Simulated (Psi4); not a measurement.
# TlI: property calculation

The run: property calculation of TlI (thallium iodide), SMILES [I][Tl]. Method and program: PBE/def2-SVP, RKS, core potentials def2 (Psi4 1.11).

The geometry comes from this level: PBE0-D4/def2-TZVP.

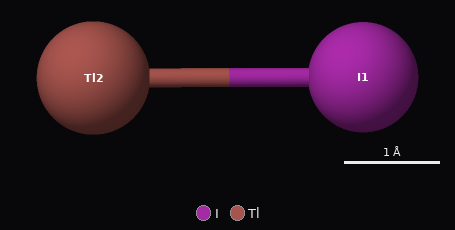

Fig. 1: The structure (ball-and-stick view, seen on its broad side; atoms are numbered from 1 in the order of the input). Sticks mark near contacts. Bond lengths as drawn: I–Tl 2.84 Å.

### The input (job.py)
```python
import psi4

psi4.set_memory(1600000000)
psi4.set_num_threads(1)
psi4.core.set_output_file('itl.out', False)

m = psi4.geometry("""
I      0.00000000     0.00000000    -0.01587370
Tl     0.00000000     0.00000000     5.35257366
units au
symmetry c1
""")

psi4.set_options(dict(basis='def2-SVP', puream=True, scf_type='pk', dft_radial_points=99, dft_spherical_points=590))

energy_value, wavefunction = psi4.energy("pbe", molecule=m, return_wfn=True)
psi4.oeprop(wavefunction, "DIPOLE", "QUADRUPOLE", "MULLIKEN_CHARGES", "LOWDIN_CHARGES", title="PBE")
print(f'pbe energy: {energy_value:.10f} Eh')
```

Machine: 1 thread of Intel Xeon @ 2.70GHz, 189 GiB of memory available, shared host.

Command:
```bash
python job.py
```

### What the program printed
```
=> Loading Basis Set <=

    Name: DEF2-SVP
    Role: ORBITAL
    Keyword: BASIS

    !!!  WARNING: ECP capability is in beta. Please check occupations closely.  !!!

         ---------------------------------------------------------
                                   SCF
                              RKS Reference
                        1 Threads,   1525 MiB Core
         ---------------------------------------------------------

  ==> Geometry <==

    Molecular point group: c1
    Full point group: C_inf_v

    Geometry (in Bohr), charge = 0, multiplicity = 1:

       Center              X                  Y                   Z               Mass
    ------------   -----------------  -----------------  -----------------  -----------------
         I            0.000000000000     0.000000000000    -3.315650457999   126.904471900000
         TL           0.000000000000     0.000000000000     2.052796902001   204.974427800000

  Running in c1 symmetry.

  Rotational constants: A = ************  B =      0.02665  C =      0.02665 [cm^-1]
  Rotational constants: A = ************  B =    798.95178  C =    798.95178 [MHz]
  Nuclear repulsion =   97.793638419880111

  Charge       = 0
  Multiplicity = 1
  Electrons    = 46
  Nalpha       = 23
  Nbeta        = 23

  ==> Algorithm <==

  SCF Algorithm Type is PK.
  DIIS enabled.
  MOM disabled.
  Fractional occupation disabled.
  Guess Type is SAD.
  Energy threshold   = 1.00e-06
  Density threshold  = 1.00e-06
  Integral threshold = 1.00e-12

  ==> Primary Basis <==

  Basis Set: DEF2-SVP
    Blend: DEF2-SVP
    Number of shells: 20
    Number of basis functions: 52
    Number of Cartesian functions: 56
    Spherical Harmonics?: true
    Max angular momentum: 2

  Core potential: DEF2-SVP
    Number of shells: 8
    Number of ECP primitives: 55
    Number of ECP core electrons: 88
    Max angular momentum: 3

  ==> DFT Potential <==

   => LibXC <=

    Version 7.1.2

   => Composite Functional: PBE <=

    PBE GGA Exchange-Correlation Functional

    Deriv               =              1
    GGA                 =           TRUE
    Meta                =          FALSE

    Exchange Hybrid     =          FALSE
    MP2 Hybrid          =          FALSE

   => Exchange Functionals <=

    1.0000     XC_GGA_X_PBE

   => Correlation Functionals <=

    1.0000     XC_GGA_C_PBE

   => LibXC Density Thresholds  <==

    XC_GGA_C_PBE:  1.00E-12
    XC_GGA_X_PBE:  1.00E-15

   => Molecular Quadrature <=

    Radial Scheme          =       TREUTLER
    Pruning Scheme         =           NONE
    Nuclear Scheme         =       TREUTLER

    Blocking Scheme        =         OCTREE
    BS radius alpha        =              1
    Pruning alpha          =              1
    Radial Points          =             99
    Spherical Points       =            590
    Total Points           =         103979
    Total Blocks           =            916
    Max Points             =            255
    Max Functions          =             52
    Weights Tolerance      =       1.00E-15

  ==> Integral Setup <==

  Using in-core PK algorithm.
   Calculation information:
      Number of atoms:                   2
      Number of AO shells:              20
      Number of primitives:             46
      Number of atomic orbitals:        56
      Number of basis functions:        52

      Integral cutoff                 1.00e-12
      Number of threads:                 1

  Performing in-core PK
  Using 1900262 doubles for integral storage.
  We computed 21695 shell quartets total.
  Whereas there are 22155 unique shell quartets.

  ==> DiskJK: Disk-Based J/K Matrices <==

    J tasked:                  Yes
    K tasked:                   No
    wK tasked:                  No
    Memory [MiB]:             1015
    Schwarz Cutoff:          1E-12

  Cached 100.0% of DFT collocation blocks in 0.126 [GiB].

  Minimum eigenvalue in the overlap matrix is 2.4661187861E-02.
  Reciprocal condition number of the overlap matrix is 7.2648541431E-03.
    Using symmetric orthogonalization.

  ==> Pre-Iterations <==

  SCF Guess: Superposition of Atomic Densities via on-the-fly atomic UHF (no occupation information).

   -------------------------
    Irrep   Nso     Nmo
   -------------------------
     A         52      52
   -------------------------
    Total      52      52
   -------------------------

  ==> Iterations <==

                        Total Energy        Delta E     RMS |[F,P]|

   @RKS iter SAD:  -466.78676855316252   -4.66787e+02   0.00000e+00
   @RKS iter   1:  -470.05927779676944   -3.27251e+00   1.14822e-02 DIIS/ADIIS
   @RKS iter   2:  -467.04295258410247    3.01633e+00   2.94158e-02 DIIS/ADIIS
   @RKS iter   3:  -470.25940002941479   -3.21645e+00   5.47323e-03 DIIS/ADIIS
   @RKS iter   4:  -470.30087567010628   -4.14756e-02   2.93117e-03 DIIS/ADIIS
   @RKS iter   5:  -470.31839186613519   -1.75162e-02   8.48337e-04 DIIS/ADIIS
   @RKS iter   6:  -470.32020183888966   -1.80997e-03   3.79993e-04 DIIS/ADIIS
   @RKS iter   7:  -470.32061705973365   -4.15221e-04   4.17208e-05 DIIS
   @RKS iter   8:  -470.32061912268091   -2.06295e-06   1.34843e-05 DIIS
   @RKS iter   9:  -470.32061964008784   -5.17407e-07   1.61118e-06 DIIS
   @RKS iter  10:  -470.32061964595147   -5.86363e-09   1.45444e-07 DIIS
  Energy and wave function converged.

  ==> Post-Iterations <==

   Electrons on quadrature grid:
      Ntotal   =   45.9999980116 ; deviation = -1.988e-06

    Orbital Energies [Eh]
    ---------------------

    Doubly Occupied:

       1A     -6.568369     2A     -4.854336     3A     -4.631715
       4A     -4.627520     5A     -4.627520     6A     -2.866652
       7A     -2.866652     8A     -2.860786     9A     -1.769733
      10A     -1.768262    11A     -1.768262    12A     -1.764704
      13A     -1.764701    14A     -0.611959    15A     -0.595012
      16A     -0.595011    17A     -0.590302    18A     -0.590302
      19A     -0.572426    20A     -0.375035    21A     -0.218561
      22A     -0.214212    23A     -0.214212

    Virtual:

      24A     -0.092145    25A     -0.092145    26A     -0.031723
      27A      0.116448    28A      0.138747    29A      0.150811
      30A      0.150811    31A      0.251345    32A      0.251345
      33A      0.272273    34A      0.272273    35A      0.281346
      36A      0.379535    37A      0.401384    38A      0.401384
      39A      0.423989    40A      0.423989    41A      0.472396
      42A      0.526936    43A      0.526936    44A      0.736200
      45A     18.474124    46A     18.474124    47A     18.548997
      48A     18.660287    49A     18.660287    50A     19.142757
      51A     55.814217    52A     56.611695

    Final Occupation by Irrep:
              A
    DOCC [    23 ]
    NA   [    23 ]
    NB   [    23 ]

  @RKS Final Energy:  -470.32061964595147

   => Energetics <=

    Nuclear Repulsion Energy =             97.7936384198801107
    One-Electron Energy =               -1015.6556046172032666
    Two-Electron Energy =                 484.7578481696883728
    DFT Exchange-Correlation Energy =     -37.2165016183167126
    Empirical Dispersion Energy =           0.0000000000000000
    VV10 Nonlocal Energy =                  0.0000000000000000
    Total Energy =                       -470.3206196459514672

Computation Completed

Properties will be evaluated at   0.000000,   0.000000,   0.000000 [a0]

Properties computed using the SCF density matrix

 Multipole Moments:

 ------------------------------------------------------------------------------------
     Multipole            Electronic (a.u.)      Nuclear  (a.u.)        Total (a.u.)
 ------------------------------------------------------------------------------------

 L = 1.  Multiply by 2.5417464519 to convert [e a0] to [Debye]
 Dipole X            :         -0.0000015            0.0000000           -0.0000015
 Dipole Y            :          0.0000180            0.0000000            0.0000180
 Dipole Z            :         41.3541107          -39.7825265            1.5715842
 Magnitude           :                                                    1.5715842

 ------------------------------------------------------------------------------------

	total time  =          7 seconds =       0.12 minutes

Properties will be evaluated at   0.000000,   0.000000,   0.000000 [a0]

Properties computed using the PBE density matrix

 Multipole Moments:

 ------------------------------------------------------------------------------------
     Multipole            Electronic (a.u.)      Nuclear  (a.u.)        Total (a.u.)
 ------------------------------------------------------------------------------------

 L = 1.  Multiply by 2.5417464519 to convert [e a0] to [Debye]
 Dipole X            :         -0.0000015            0.0000000           -0.0000015
 Dipole Y            :          0.0000180            0.0000000            0.0000180
 Dipole Z            :         41.3541107          -39.7825265            1.5715842
 Magnitude           :                                                    1.5715842

 L = 2.  Multiply by 1.3450342976 to convert [e a0^2] to [Debye ang]
 Quadrupole XX       :        -38.4797015            0.0000000          -38.4797015
 Quadrupole XY       :         -0.0000000            0.0000000           -0.0000000
 Quadrupole XZ       :         -0.0000006            0.0000000           -0.0000006
 Quadrupole YY       :        -38.4797015            0.0000000          -38.4797015
 Quadrupole YZ       :          0.0000017            0.0000000            0.0000017
 Quadrupole ZZ       :       -404.5488014          363.3319265          -41.2168749
 Traceless XX        :        122.0230333         -121.1106422            0.9123911
 Traceless YY        :        122.0230333         -121.1106422            0.9123911
 Traceless ZZ        :       -244.0460666          242.2212844           -1.8247822

 ------------------------------------------------------------------------------------
  Mulliken Charges: (a.u.)
   Center  Symbol    Alpha    Beta     Spin     Total
       1     I    12.66551 12.66551  0.00000 -0.33101
       2    TL    10.33449 10.33449  0.00000  0.33101

   Total alpha = 23.00000, Total beta = 23.00000, Total charge =  0.00000

  Lowdin Charges: (a.u.)
   Center  Symbol    Alpha    Beta     Spin     Total
       1     I    12.56819 12.56819  0.00000 -0.13638
       2    TL    10.43181 10.43181  0.00000  0.13638

  Total alpha = 23.00000, Total beta = 23.00000, Total charge =  0.00000
```

### Standard output
```
pbe energy: -470.3206196460 Eh
```

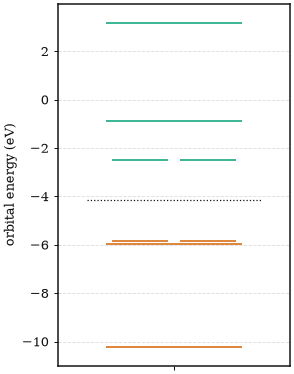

Fig. 2: Orbital energies near the frontier; the dotted line parts filled from empty levels, and levels within 0.02 eV of each other stand side by side. Highest filled −5.83 eV, lowest empty −2.51 eV, 3.32 eV apart.

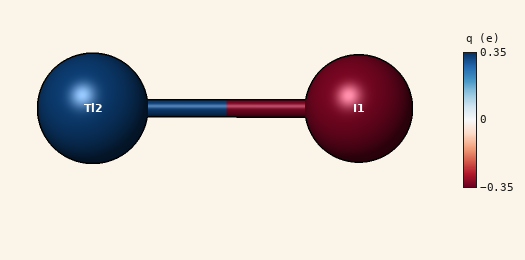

Fig. 3: Mulliken charges, as the colour of each atom (ball-and-stick view, seen at a tilt; atoms are numbered from 1 in the order of the input). By element: I −0.33 and Tl +0.33 e.

### Summary

```csv
quantity,value
outcome,converged
total energy,−470.320620 hartree
basis functions,52
HOMO,−5.83 eV
LUMO,−2.51 eV
dipole moment,3.99 D
wall time,8.7 s
peak memory,0.34 GiB
```
